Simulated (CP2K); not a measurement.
# B3LYP/6-31G(d) (spherical functions) run of SiN2H5OF (SMILES N[Si](N)(O)F)

Aim: the energy change on altering one bond length of SiN2H5OF at B3LYP/6-31G* (spherical functions), from 2 runs. 

The results are computed with CP2K 2026.2.

2 further runs of the same task are left out: 2 set aside as unsound or not needed. Runs told in other sessions of the task aren't counted.

## 1. The structure to begin with

SiN2H5OF has 10 atoms, charge 0, and is taken as a singlet. SMILES: `N[Si](N)(O)F`. The coordinates come from a PBE0-D4/def2-TZVP relaxation. This is one conformer, not always the lowest.

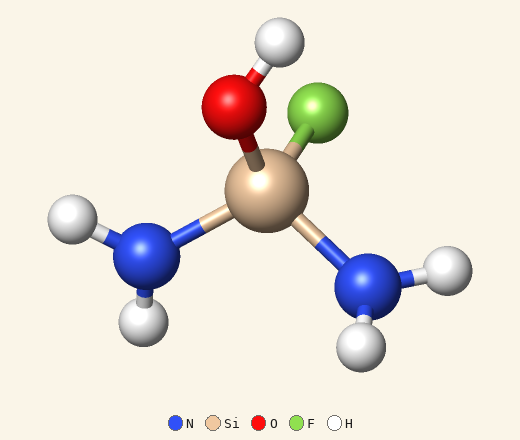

The structure, seen from a chosen angle (nitrogen blue, silicon light orange, oxygen red, fluorine green, hydrogen white).

## 2. The energy at B3LYP/6-31G(d) (spherical functions)

molecule.inp reads:

```
&GLOBAL
 PROJECT_NAME molecule
 RUN_TYPE ENERGY
 PRINT_LEVEL MEDIUM
&END GLOBAL

&FORCE_EVAL
 METHOD QUICKSTEP
 &DFT
  BASIS_SET_FILE_NAME ./6_31gs.basis
  POTENTIAL_FILE_NAME POTENTIAL
  CHARGE 0
  MULTIPLICITY 1
  &QS
   METHOD GAPW
   EPS_DEFAULT 1.0E-10
  &END QS
  &MGRID
   CUTOFF 280
   REL_CUTOFF 50
   NGRIDS 4
  &END MGRID
  &POISSON
   PERIODIC NONE
   POISSON_SOLVER MULTIPOLE
  &END POISSON
  &SCF
   SCF_GUESS ATOMIC
   EPS_SCF 1.0E-07
   MAX_SCF 100
   ADDED_MOS 3
   &DIAGONALIZATION
    ALGORITHM STANDARD
   &END DIAGONALIZATION
   &MIXING
    METHOD DIRECT_P_MIXING
    ALPHA 0.4
   &END MIXING
  &END SCF
  &XC
   &XC_FUNCTIONAL
    &HYB_GGA_XC_B3LYP
    &END HYB_GGA_XC_B3LYP
   &END XC_FUNCTIONAL
   &HF
    FRACTION 0.2
    &SCREENING
     EPS_SCHWARZ 1.0E-10
     SCREEN_ON_INITIAL_P F
    &END SCREENING
    &INTERACTION_POTENTIAL
     POTENTIAL_TYPE COULOMB
    &END INTERACTION_POTENTIAL
    &MEMORY
     MAX_MEMORY 1050
    &END MEMORY
   &END HF
  &END XC
  &PRINT
   &MOMENTS
    PERIODIC F
    REFERENCE COM
    MAX_MOMENT 1
   &END MOMENTS
   &MO ON
    ENERGIES T
    OCCUPATION_NUMBERS T
    NDIGITS 6
    &EACH
     QS_SCF 0
    &END EACH
    ADD_LAST NUMERIC
   &END MO
   &LOWDIN ON
   &END LOWDIN
   &HIRSHFELD OFF
   &END HIRSHFELD
  &END PRINT
 &END DFT
 &SUBSYS
  &CELL
   ABC [angstrom] 10.4 11.3 10.5
   PERIODIC NONE
  &END CELL
  &COORD
   N     -0.415800     1.495400    -0.024800
   Si     0.063400    -0.096400    -0.298300
   N     -0.488700    -1.065100     0.977800
   O      1.671000     0.022600    -0.585100
   F     -0.553900    -0.827100    -1.586600
   H     -1.328300     1.723100     0.327300
   H      0.046600     2.272000    -0.464100
   H     -0.741200    -2.027100     0.831100
   H     -0.238900    -0.873700     1.932500
   H      2.068800    -0.674900    -1.106900
  &END COORD
  &TOPOLOGY
   &CENTER_COORDINATES
   &END CENTER_COORDINATES
  &END TOPOLOGY
  &KIND N
   BASIS_SET 6-31Gs
   POTENTIAL ALL
   LEBEDEV_GRID 194
   RADIAL_GRID 100
  &END KIND
  &KIND Si
   BASIS_SET 6-31Gs
   POTENTIAL ALL
   LEBEDEV_GRID 194
   RADIAL_GRID 100
  &END KIND
  &KIND O
   BASIS_SET 6-31Gs
   POTENTIAL ALL
   LEBEDEV_GRID 194
   RADIAL_GRID 100
  &END KIND
  &KIND F
   BASIS_SET 6-31Gs
   POTENTIAL ALL
   LEBEDEV_GRID 194
   RADIAL_GRID 100
  &END KIND
  &KIND H
   BASIS_SET 6-31Gs
   POTENTIAL ALL
   LEBEDEV_GRID 194
   RADIAL_GRID 100
  &END KIND
 &END SUBSYS
&END FORCE_EVAL
```

On the command line:

```bash
$ OMP_NUM_THREADS=1 cp2k.psmp molecule.inp > molecule.out
```

Output:

```text
CP2K| version string:                                       CP2K version 2026.2
[...]
 GLOBAL| Method name                                                        CP2K
[...]
 GLOBAL| Run type                                                         ENERGY
[...]
 DFT| Spin restricted Kohn-Sham (RKS) calculation                            RKS
 DFT| Multiplicity                                                             1
[...]
 DFT| Charge                                                                   0
[...]
 FUNCTIONAL| HYB_GGA_XC_B3LYP:
[...]
 QS| Method:                                                                GAPW
[...]
 QS| Density cutoff [a.u.]:                                                140.0
[...]
 QS| Relative density cutoff [a.u.]:                                        25.0
[...]
                             - Atoms:                                         10
[...]
                             - Spherical basis functions:                     84
[...]
 Number of electrons:                                                         50
[...]
     1 P_Mix/Diag. 0.40E+00   10.4     0.62417311      -577.9683090643 -5.78E+02
[...]
    13 DIIS/Diag.  0.19E-06    3.1     0.00000007      -577.2314012020 -2.16E-12
  *** SCF run converged in    13 steps ***
[...]
  Overlap energy of the core charge distribution:               0.00000117623287
  Self energy of the core charge distribution:               -405.78544043811047
  Core Hamiltonian energy:                                   -184.39469651371164
  Hartree energy:                                             109.75099811886241
  Exchange-correlation energy:                                -16.29289266237864
  Hartree-Fock Exchange energy:                               -10.78599600112176
[...]
                     Mulliken Population Analysis
 #  Atom  Element  Kind  Atomic population                           Net charge
       1     N        1          7.849824                             -0.849824
       2     Si       2         12.952161                              1.047839
       3     N        1          7.857765                             -0.857765
       4     O        3          8.701312                             -0.701312
       5     F        4          9.402534                             -0.402534
       6     H        5          0.665703                              0.334297
       7     H        5          0.662123                              0.337877
       8     H        5          0.666906                              0.333094
       9     H        5          0.667724                              0.332276
      10     H        5          0.573946                              0.426054
 # Total charge                             50.000000                  0.000000
[...]
  Dipole moment [Debye]
    X= -0.3035535E-01 Y= -0.4057330E+00 Z=  0.1007455E+01  Total=      1.0865107
 ENERGY| Total FORCE_EVAL ( QS ) energy [hartree]           -577.231401202049256
[...]
```

Run time: 50 s. Hardware: 1 thread of Arm Neoverse N1, shared host; peak memory 0.7 GiB.

## 3. The distorted shape

qs.inp reads:

```
&GLOBAL
   PROJECT_NAME qs
   RUN_TYPE ENERGY
   PRINT_LEVEL MEDIUM
&END GLOBAL

&FORCE_EVAL
   METHOD QUICKSTEP
   &DFT
      BASIS_SET_FILE_NAME ./6_31gs.basis
      POTENTIAL_FILE_NAME POTENTIAL
      &QS
         METHOD GAPW
         EPS_DEFAULT 1.0E-10
      &END QS
      &MGRID
         CUTOFF 280
         REL_CUTOFF 50
         NGRIDS 4
      &END MGRID
      &POISSON
         PERIODIC NONE
         POISSON_SOLVER MULTIPOLE
      &END POISSON
      &SCF
         SCF_GUESS ATOMIC
         EPS_SCF 1.0E-06
         MAX_SCF 40
         &OT
            MINIMIZER DIIS
            PRECONDITIONER FULL_ALL
         &END OT
         &OUTER_SCF
            EPS_SCF 1.0E-06
            MAX_SCF 10
         &END OUTER_SCF
      &END SCF
      &XC
         &XC_FUNCTIONAL
            &HYB_GGA_XC_B3LYP
            &END HYB_GGA_XC_B3LYP
         &END XC_FUNCTIONAL
         &HF
            FRACTION 0.2
            &SCREENING
               EPS_SCHWARZ 1.0E-10
            &END SCREENING
            &MEMORY
               MAX_MEMORY 1050
            &END MEMORY
         &END HF
      &END XC
      &PRINT
         &MOMENTS
            PERIODIC F
            REFERENCE COM
            MAX_MOMENT 1
         &END MOMENTS
         &MO_CUBES
            NLUMO 5
            NHOMO -1
            WRITE_CUBE F
         &END MO_CUBES
         &LOWDIN ON
         &END LOWDIN
         &HIRSHFELD OFF
         &END HIRSHFELD
      &END PRINT
   &END DFT
   &SUBSYS
      &CELL
         ABC 10.9 11.3 10.7
         PERIODIC NONE
      &END CELL
      &COORD
         N      4.425260     7.022950     5.225493
         Si     4.904460     5.431150     4.951993
         N      4.352360     4.462450     6.228093
         O      6.512060     5.550150     4.665193
         F      4.287160     4.700450     3.663693
         H      3.512760     7.250650     5.577593
         H      4.887660     7.799550     4.786193
         H      4.099860     3.500450     6.081393
         H      4.602160     4.653850     7.182793
         H      7.387240     4.015616     3.517207
      &END COORD
      &KIND N
         BASIS_SET 6-31Gs
         POTENTIAL ALL
         LEBEDEV_GRID 194
         RADIAL_GRID 100
      &END KIND
      &KIND Si
         BASIS_SET 6-31Gs
         POTENTIAL ALL
         LEBEDEV_GRID 194
         RADIAL_GRID 100
      &END KIND
      &KIND O
         BASIS_SET 6-31Gs
         POTENTIAL ALL
         LEBEDEV_GRID 194
         RADIAL_GRID 100
      &END KIND
      &KIND F
         BASIS_SET 6-31Gs
         POTENTIAL ALL
         LEBEDEV_GRID 194
         RADIAL_GRID 100
      &END KIND
      &KIND H
         BASIS_SET 6-31Gs
         POTENTIAL ALL
         LEBEDEV_GRID 194
         RADIAL_GRID 100
      &END KIND
   &END SUBSYS
&END FORCE_EVAL
```

On the command line:

```bash
$ OMP_NUM_THREADS=1 cp2k.psmp qs.inp > qs.out
```

Output:

```text
CP2K| version string:                                       CP2K version 2026.2
[...]
 GLOBAL| Method name                                                        CP2K
[...]
 GLOBAL| Run type                                                         ENERGY
[...]
 DFT| Spin restricted Kohn-Sham (RKS) calculation                            RKS
 DFT| Multiplicity                                                             1
[...]
 DFT| Charge                                                                   0
[...]
 FUNCTIONAL| HYB_GGA_XC_B3LYP:
[...]
 QS| Method:                                                                GAPW
[...]
 QS| Density cutoff [a.u.]:                                                140.0
[...]
 QS| Relative density cutoff [a.u.]:                                        25.0
[...]
                             - Atoms:                                         10
[...]
                             - Spherical basis functions:                     84
[...]
 Number of electrons:                                                         50
[...]
     1 OT DIIS     0.15E+00   10.6     0.39957039      -542.9581535186 -5.43E+02
[...]
    20 OT DIIS     0.15E+00    3.3     0.00000064      -577.0393116661 -1.97E-09
  *** SCF run converged in    20 steps ***
[...]
  Overlap energy of the core charge distribution:               0.00000111849223
  Self energy of the core charge distribution:               -405.78544043811047
  Core Hamiltonian energy:                                   -184.87904657735018
  Hartree energy:                                             110.21654831224363
  Exchange-correlation energy:                                -16.12951475924223
  Hartree-Fock Exchange energy:                               -10.72647967625351
[...]
                     Mulliken Population Analysis
 #  Atom  Element  Kind  Atomic population                           Net charge
       1     N        1          7.833773                             -0.833773
       2     Si       2         12.965284                              1.034716
       3     N        1          7.859310                             -0.859310
       4     O        3          8.469564                             -0.469564
       5     F        4          9.402261                             -0.402261
       6     H        5          0.658076                              0.341924
       7     H        5          0.654899                              0.345101
       8     H        5          0.665275                              0.334725
       9     H        5          0.668874                              0.331126
      10     H        5          0.822682                              0.177318
 # Total charge                             50.000000                  0.000000
[...]
  Dipole moment [Debye]
    X= -0.3481742E+00 Y= -0.2428855E+00 Z=  0.1017525E+01  Total=      1.1025313
[...]
 HOMO - LUMO gap [eV] :    1.873126
 ENERGY| Total FORCE_EVAL ( QS ) energy [hartree]           -577.039311666113122
[...]
```

Run time: 3.5 min. Hardware: 1 thread of Arm Neoverse N1, shared host; peak memory 0.74 GiB.

## 4. Outcome

Level: B3LYP/6-31G* (spherical functions).

```
                                                          quantity          value
                                         first shape: total energy  -577.23140 Eh
                                        first shape: dipole moment         1.09 D
                                          first shape: HOMO energy       -6.97 eV
                                          first shape: LUMO energy        1.44 eV
                                        first shape: HOMO–LUMO gap        8.41 eV
                                     distorted shape: total energy  -577.03931 Eh
                                    distorted shape: dipole moment         1.10 D
                                      distorted shape: HOMO energy       -6.87 eV
                                      distorted shape: LUMO energy       -5.00 eV
                                    distorted shape: HOMO–LUMO gap        1.87 eV
energy change with the O4–H10 bond stretched from 0.958 to 2.107 Å       5.227 eV
```

In words: One bond (distorted shape) is far stretched, which a spin-restricted single reference describes badly; a broken-symmetry solution may lie lower. With the O4–H10 bond stretched from 0.958 to 2.107 Å the energy rises by 5.23 eV (121 kcal/mol). The first shape isn't relaxed at this level, so the change isn't measured from a minimum. A restricted reference can't describe the breaking bond well at this length.
